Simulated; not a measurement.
Input file:

```
crystal:
  periodic: [false, false, false]
  atoms:
    - symbol: C
      position_ang: [2.514827, 0.612880, 1.163816]
    - symbol: C
      position_ang: [1.308440, 0.628688, 0.274508]
    - symbol: C
      position_ang: [-0.711705, 0.654499, -2.807482]
    - symbol: O
      position_ang: [1.706450, 0.375664, -1.130764]
    - symbol: Si
      position_ang: [1.036504, 1.200154, -2.621347]
    - symbol: H
      position_ang: [3.241259, 1.387050, 0.879492]
    - symbol: H
      position_ang: [2.189853, 0.814002, 2.195609]
    - symbol: H
      position_ang: [3.008366, -0.371688, 1.169610]
    - symbol: H
      position_ang: [0.563758, -0.138078, 0.530265]
    - symbol: H
      position_ang: [0.819558, 1.611952, 0.240130]
    - symbol: H
      position_ang: [2.311984, -0.378776, -1.221933]
    - symbol: H
      position_ang: [1.238362, 2.618708, -2.248314]
    - symbol: H
      position_ang: [2.008311, 0.679657, -3.609513]
    - symbol: H
      position_ang: [-1.133691, 1.138894, -3.704700]
    - symbol: H
      position_ang: [-1.332123, 0.957232, -1.950243]
    - symbol: H
      position_ang: [-0.789187, -0.434087, -2.948332]
basis:
  gaussian:
    orbitals: def2-SVPD
total_charge: 1
hamiltonian:
  xc: pbe0
output:
  forces: true
  orbitals: {seedname: orbitals}
```

Launched as:

```sh
dft run input.yaml --threads 2 --pin off --max-ram 4350MiB --events-out events.jsonl --progress --plain --runs-dir runs
```

Geometry: PBE0-D3(BJ)/def2-SVP.

The calculation used an electronic-structure code, isolated molecule in a Gaussian basis; Kohn-Sham density functional theory, functional PBE0.

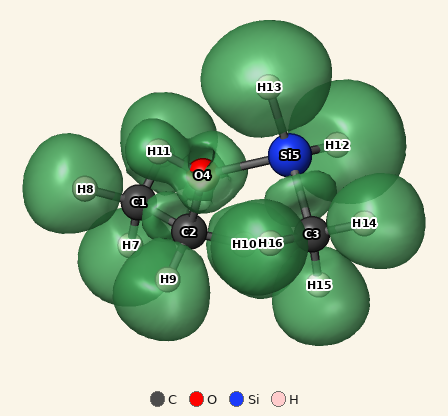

C3H11OSi (SMILES CC[OH+][SiH2]C) (charge +1). Isosurface of the electron localisation function at 0.8 (green), seen at an oblique angle. Only the valence region is drawn (cores and ρ < 0.01 e/Å³ removed).

> Identify the bonds, lone pairs and shells in this picture.

The ELF exceeds this value in one region between bonded C–C atoms (shared pairs), one region between bonded C–Si atoms (shared pairs), ten regions around hydrogen nuclei and one joined region spread over several atoms (H, O), in which their bonds and any lone pairs are merged.

Values along some short contacts:
C–O (1.48 Å): the ELF peaks at about 0.90 between the atoms (a polar covalent bond). C–C (1.50 Å): the ELF peaks at about 0.95 between the atoms (a shared electron pair).

Timing: the run behind this (16 atoms in its input) needed 22 s of wall time on 2 threads of Intel Xeon at 2.5 GHz (Skylake/Cascade Lake). The host was shared with other jobs. The program was a development build.
